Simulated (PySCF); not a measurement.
## A study: C₅H₅N, SMILES `c1ccncc1`

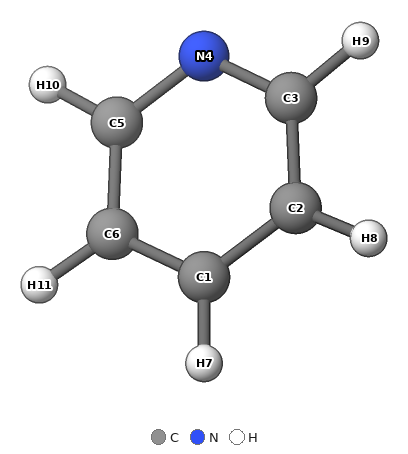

The molecule, with its atoms numbered as below. No frequency check shows the geometry to be a minimum.

Coordinates in Å:

```
C1      -0.0024    1.3736    0.0000
C2      -1.1932    0.6649    0.0000
C3      -1.1321   -0.7208    0.0000
N4       0.0025   -1.3989    0.0000
C5       1.1345   -0.7170    0.0000
C6       1.1909    0.6689    0.0000
H7      -0.0043    2.4544    0.0000
H8      -2.1449    1.1736    0.0000
H9      -2.0334   -1.3205    0.0000
H10      2.0379   -1.3136    0.0000
H11      2.1409    1.1809    0.0000
```

## 1. Excited states

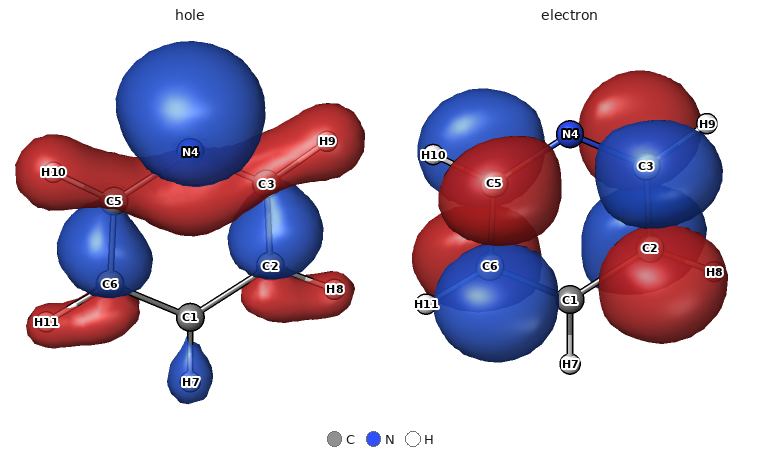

Leading natural transition orbital pair of S₂ (full linear response singlet states); the surfaces enclose about 85 % of each orbital's density.

Method: B3LYP/6-31G*; geometry: GFN2-xTB; program: PySCF. Without diffuse functions Rydberg states are missing, so the states' numbers hold for this basis only.

Q: What kind of excitation is it, and where does it lie?

A: 5.14 eV (241 nm), f = 0.000 (dark), n → π*; the leading pair carries 100 %; hole on N4 (61 %), C3 and C5 (9 % each) and C2 and C6 (5 % each), electron on C2, C3, C5 and C6 (20 % each), N4 (6 %) and C1 (6 %); their centroids lie 1.2 Å apart. In canonical orbitals it is mainly HOMO → LUMO+1 (100 %). The HOMO–LUMO gap is 6.27 eV.

## 2. In an electric field

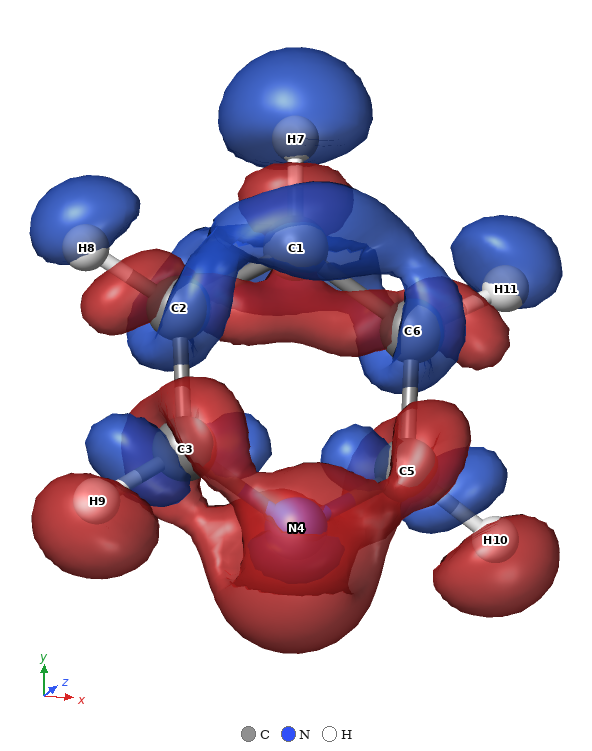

Change of the electron density in a uniform field of 0.21 V/Å, surfaces at ±0.002 e/Å³ (blue: gain, red: loss).

Method: PBE0/def2-SVP; geometry: GFN2-xTB; program: PySCF. A basis without diffuse functions makes polarisabilities too small.

Q: Along which Cartesian direction does the field point?

A: Along −y: electrons gather on the +y side, against the field.

Q: How large is the response?

A: The induced dipole is 0.63 D (along the field); α along this axis, from the fields in both directions, is 62 bohr³ (9.2 Å³).

Q: Which atoms gain and lose the most charge?

A: Electrons gather most on H7 (Hirshfeld charge changes by −0.010 e) and leave N4 most (+0.013 e); 0.056 electrons are displaced in all.

## 3. Localised orbitals

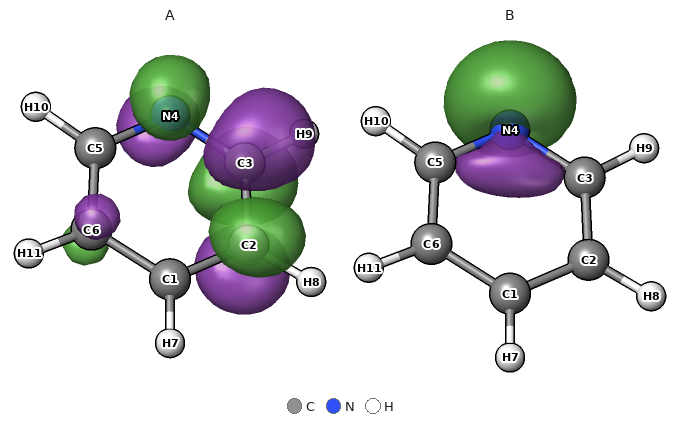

Intrinsic bond orbitals (IBO), occupied and valence-virtual; each surface holds about 80 % of the orbital's density. Energies are diagonal elements of the Fock matrix.

Method: HF/6-31G*; geometry: GFN2-xTB; program: PySCF.

Q: Identify each orbital.

A: By panel:
- A: delocalised π* orbital mainly over C3, C2 and N4 (C3 53 %, C2 22 %, N4 20 %; 7.4 eV)
- B: lone pair on N4 (sp2.4-type) (N4 97 %; −13.8 eV)

## 4. The π system

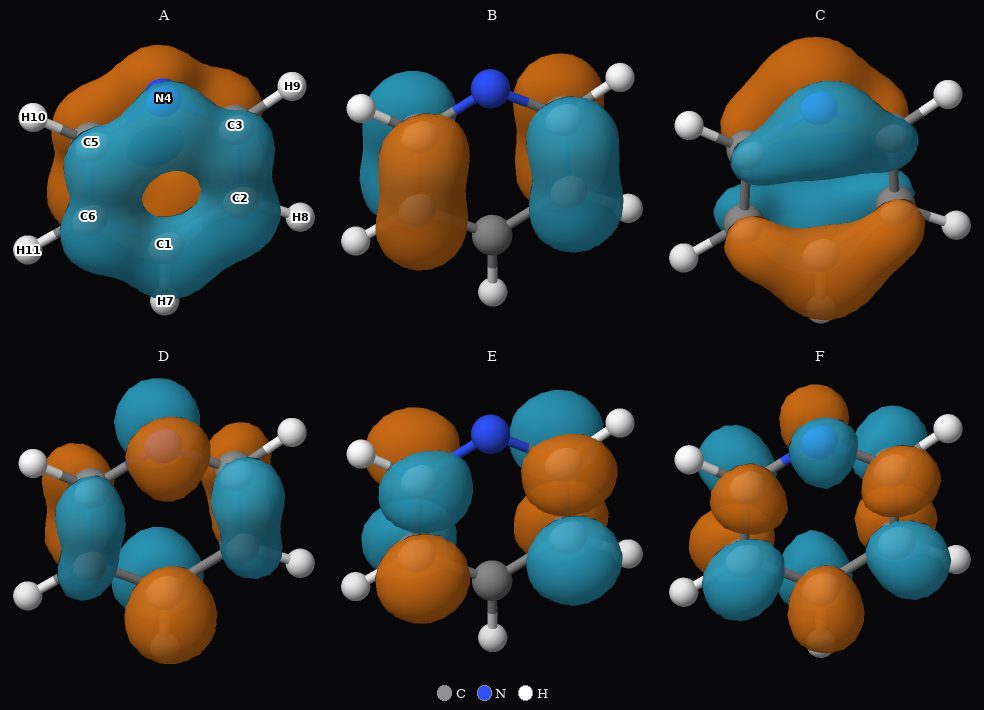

Natural orbitals of the π active space, CASSCF(6,6), singlet state, in order of falling occupation.

Level of theory: def2-SVP basis (PySCF), at a geometry from GFN2-xTB.

Q: What are the natural occupation numbers?

A: A 1.96, B 1.90, C 1.90, D 0.10, E 0.10, F 0.04.

Q: How multiconfigurational is the state?

A: The leading determinant weighs 0.89; the effective number of unpaired electrons, Σ n²(2−n)², is 0.15; the most occupied of the weakly occupied orbitals holds 0.10 e, as in an ordinary closed-shell π system. The active space lowers the energy by 2.06 eV against Hartree–Fock.

Q: Where does the lowest triplet lie relative to the singlet, at this geometry and within this active space?

A: 4.63 eV above it by strongly contracted NEVPT2 (+4.08 eV by CASSCF); a small basis tends to put such gaps a few tenths of an eV too high. This is a vertical energy for π states alone; a state that uses lone pairs or σ orbitals may lie lower.

The PySCF runs shown took 7.7 min, 43 s, 3 s and 62 s on 1 thread of Arm Neoverse N1, on a shared host.
